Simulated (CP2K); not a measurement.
**AM1 run of C2H6AlNO (SMILES O/C=N/[CH2][AlH2])**

What is the vertical singlet–triplet gap of C2H6AlNO at AM1? 

Program for the calculation: CP2K 2026.2.

4 further runs of the same task are left out: 1 that didn't finish, 3 set aside as unsound or not needed.

### Step 1. The molecule

C2H6AlNO has 11 atoms, charge 0, and is taken as a singlet. As SMILES, `O/C=N/[CH2][AlH2]`. The shape comes from a force field and isn't a relaxed structure. This is one conformer, not always the lowest.

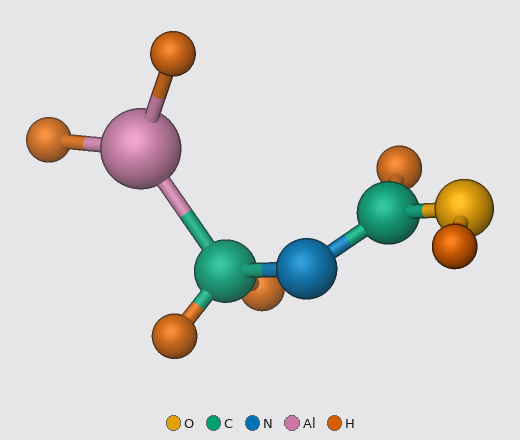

The structure, seen from a chosen angle (oxygen amber, carbon teal, nitrogen blue, aluminium pink, hydrogen orange).

### Step 2. The energy at AM1

File gas.inp:

```
&GLOBAL
  PROJECT_NAME gas
  RUN_TYPE ENERGY
  PRINT_LEVEL MEDIUM
&END GLOBAL

&FORCE_EVAL
  METHOD Quickstep
  &DFT
    CHARGE 0
    MULTIPLICITY 1
    &QS
      METHOD AM1
      EPS_DEFAULT 1.0E-10
      &SE
        &COULOMB
          CUTOFF [angstrom] 50
          RC_RANGE [angstrom] 0
        &END COULOMB
        &EXCHANGE
          CUTOFF [angstrom] 50
          RC_RANGE [angstrom] 0
        &END EXCHANGE
      &END SE
    &END QS
    &POISSON
      PERIODIC NONE
      POISSON_SOLVER ANALYTIC
    &END POISSON
    &SCF
      SCF_GUESS ATOMIC
      EPS_SCF 1.0E-07
      MAX_SCF 80
      ADDED_MOS 4
      &DIAGONALIZATION
        ALGORITHM STANDARD
      &END DIAGONALIZATION
      &MIXING
        METHOD DIRECT_P_MIXING
        ALPHA 0.4
      &END MIXING
    &END SCF
    &PRINT
      &MOMENTS
        PERIODIC F
        REFERENCE COM
        MAX_MOMENT 1
      &END MOMENTS
      &MO ON
        ENERGIES T
        OCCUPATION_NUMBERS T
        NDIGITS 6
        &EACH
          QS_SCF 0
        &END EACH
        ADD_LAST NUMERIC
      &END MO
      &HIRSHFELD OFF
      &END HIRSHFELD
    &END PRINT
  &END DFT
  ! structure
  &SUBSYS
    &CELL
      ABC [angstrom] 12.3 11.8 13.3
      PERIODIC NONE
    &END CELL
    &COORD
      UNIT bohr
      O     -2.2962062     0.3768114     4.7063629
      C     -0.7632604    -0.2619160     2.7516302
      N     -1.6890372    -0.6940964     0.4782897
      C      0.1233991    -1.4316565    -1.6083459
      Al     1.9917713     1.4656716    -2.9506184
      H     -4.2673795     0.6820022     4.3667791
      H      1.2937065    -0.4369047     3.1615118
      H     -1.1551896    -2.1066667    -3.1809760
      H      1.2761321    -2.9753738    -0.9399498
      H      3.8416242     1.1075685    -5.2273604
      H      1.7680278     4.1668461    -1.5185839
    &END COORD
    &TOPOLOGY
      &CENTER_COORDINATES
      &END CENTER_COORDINATES
    &END TOPOLOGY
  &END SUBSYS
&END FORCE_EVAL
```

The run is started by

```console
$ OMP_NUM_THREADS=1 cp2k.psmp gas.inp > gas.out
```

What it wrote:

```text
CP2K| version string:                                       CP2K version 2026.2
[...]
 GLOBAL| Method name                                                        CP2K
[...]
 GLOBAL| Run type                                                         ENERGY
[...]
                             - Atoms:                                         11
[...]
                             - Spherical basis functions:                     26
[...]
 Number of electrons:                                                         28
[...]
     1 P_Mix/Diag. 0.40E+00    0.0     0.76735820       -26.3106722132 -2.63E+01
[...]
    21 DIIS/Diag.  0.48E-07    0.0     0.00000006       -33.5911078804  2.13E-14
  *** SCF run converged in    21 steps ***
  Core-core repulsion energy [eV]:                           1882.89100991989812
  Core Hamiltonian energy [eV]:                             -1449.57826127727321
  Two-electron integral energy [eV]:                        -2694.74655868798982
  Electronic energy [eV]:                                   -2796.95154062126812
  Total energy [eV]:                                         -914.06053070137000
  Atomic reference energy [eV]:                               914.24522689657420
  Heat of formation [kcal/mol]:                                 4.25919578132982
[...]
 SE_DIPOLE| Moment [Debye]         -0.79513816       0.15230007       0.45673374
 SE_DIPOLE| Derivative [a.u.]       0.00000000       0.00000000       0.00000000
 ENERGY| Total FORCE_EVAL ( QS ) energy [hartree]            -33.591107880429860
[...]
```

Wall time 0.28 s (1 thread of Arm Neoverse V1, shared host).

### Step 3. The triplet, same level

File molecule.inp:

```
&global
 project molecule
 run_type ENERGY
 print_level MEDIUM
&end global

&force_eval
 method QUICKSTEP
 &dft
  multiplicity 3
  uks T
  &qs
   method AM1
   eps_default 1.0E-10
   &se
    &coulomb
     cutoff [angstrom] 50
     rc_range [angstrom] 0
    &end coulomb
    &exchange
     cutoff [angstrom] 50
     rc_range [angstrom] 0
    &end exchange
   &end se
  &end qs
  ! isolated system
  &poisson
   periodic NONE
   poisson_solver ANALYTIC
  &end poisson
  &scf
   scf_guess ATOMIC
   eps_scf 1.0E-07
   max_scf 150
   added_mos 8
   &diagonalization
    algorithm STANDARD
   &end diagonalization
   &mixing
    method DIRECT_P_MIXING
    alpha 0.4
   &end mixing
  &end scf
  ! extra output
  &print
   &moments
    periodic F
    reference COM
    max_moment 1
   &end moments
   &mo ON
    energies T
    occupation_numbers T
    ndigits 6
    &each
     qs_scf 0
    &end each
    add_last NUMERIC
   &end mo
   &hirshfeld OFF
   &end hirshfeld
  &end print
 &end dft
 &subsys
  &cell
   abc 12.3 11.8 13.3
   periodic NONE
  &end cell
  &coord
   UNIT bohr
   O     -2.2962062     0.3768114     4.7063629
   C     -0.7632604    -0.2619160     2.7516302
   N     -1.6890372    -0.6940964     0.4782897
   C      0.1233991    -1.4316565    -1.6083459
   Al     1.9917713     1.4656716    -2.9506184
   H     -4.2673795     0.6820022     4.3667791
   H      1.2937065    -0.4369047     3.1615118
   H     -1.1551896    -2.1066667    -3.1809760
   H      1.2761321    -2.9753738    -0.9399498
   H      3.8416242     1.1075685    -5.2273604
   H      1.7680278     4.1668461    -1.5185839
  &end coord
  &topology
   &center_coordinates
   &end center_coordinates
  &end topology
 &end subsys
&end force_eval
```

The run is started by

```console
$ OMP_NUM_THREADS=1 cp2k.psmp -i molecule.inp > molecule.out 2>&1
```

What it wrote:

```text
CP2K| version string:                                       CP2K version 2026.2
[...]
 GLOBAL| Method name                                                        CP2K
[...]
 GLOBAL| Run type                                                         ENERGY
[...]
                             - Atoms:                                         11
[...]
                             - Spherical basis functions:                     26
[...]
 Number of electrons:                                                         15
[...]
     1 P_Mix/Diag. 0.40E+00    0.0     0.40040531       -26.3106722132 -2.63E+01
[...]
    77 DIIS/Diag.  0.18E-05    0.0     0.00000003       -33.4720230166 -2.36E-11
  *** SCF run converged in    77 steps ***
  Core-core repulsion energy [eV]:                           1882.89100991989812
  Core Hamiltonian energy [eV]:                             -1438.46629893026170
  Two-electron integral energy [eV]:                        -2710.48955550236769
  Electronic energy [eV]:                                   -2793.71107668144532
  Total energy [eV]:                                         -910.82006676154742
  Atomic reference energy [eV]:                               914.24522689657420
  Heat of formation [kcal/mol]:                                78.98607538374968
[...]
 SE_DIPOLE| Moment [Debye]          2.89976024       2.79121136      -3.89211629
 SE_DIPOLE| Derivative [a.u.]       0.00000000       0.00000000       0.00000000
 ENERGY| Total FORCE_EVAL ( QS ) energy [hartree]            -33.472023016649885
[...]
```

Wall time 0.48 s (1 thread of Arm Neoverse V1, shared host).

### Step 4. Results

Level: AM1.

| quantity | value |
| --- | --- |
| singlet: total energy | -33.59111 Eh |
| singlet: dipole moment | 0.93 D |
| singlet: HOMO energy | -9.42 eV |
| singlet: LUMO energy | -1.19 eV |
| singlet: HOMO–LUMO gap | 8.23 eV |
| singlet: heat of formation | 4.3 kcal/mol |
| triplet: total energy | -33.47202 Eh |
| triplet: dipole moment | 5.60 D |
| triplet: HOMO energy (highest over α and β) | -5.90 eV |
| triplet: LUMO energy (lowest over α and β) | -3.49 eV |
| triplet: heat of formation | 79.0 kcal/mol |
| vertical energy of the triplet above the singlet | 3.240 eV |

**Reading.** At this shape the triplet lies 3.24 eV (75 kcal/mol) above the singlet.
